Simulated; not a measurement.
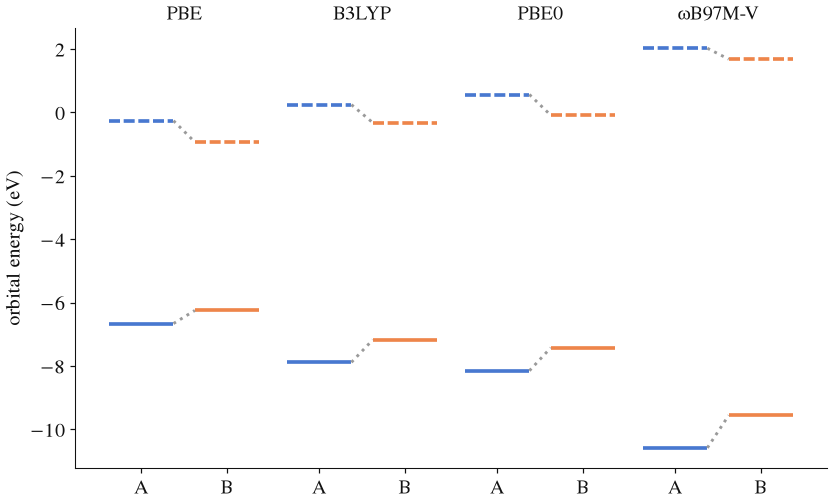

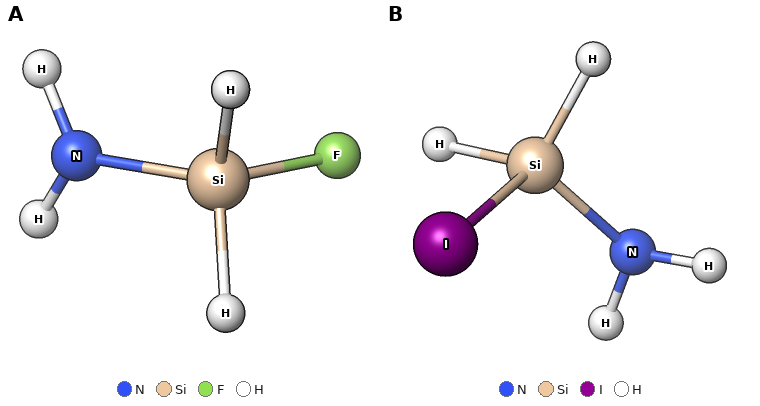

One change: A, SiNH₄F (SMILES N[SiH2]F), becomes B, SiNH₄I (SMILES N[SiH2]I). F on Si is replaced by I. HOMO (solid) and LUMO (dashed) computed in def2-TZVPP at PBE0-D4/def2-TZVP geometries, both minima by their frequencies, gas phase. Empty levels above zero depend strongly on the basis.

### What does the change do to HOMO and LUMO?

PBE: the HOMO rises by 0.41 eV, the LUMO falls by 0.67 eV, and the separation goes from 6.40 to 5.31 eV. B3LYP: the HOMO rises by 0.71 eV, the LUMO falls by 0.57 eV, and the separation goes from 8.13 to 6.85 eV. PBE0: the HOMO rises by 0.72 eV, the LUMO falls by 0.65 eV, and the separation goes from 8.72 to 7.34 eV. ωB97M-V: the HOMO rises by 1.03 eV, the LUMO falls by 0.34 eV, and the separation goes from 12.61 to 11.24 eV.

### Do the functionals agree on the effect?

They agree on the direction for both levels; the HOMO shift lies between 0.41 and 1.03 eV and the LUMO shift between −0.67 and −0.34 eV, while the separations themselves differ by up to 6.2 eV between functionals.

Known limits of this run: core potentials past krypton; spin-orbit coupling is left out, and with I it can shift these values.
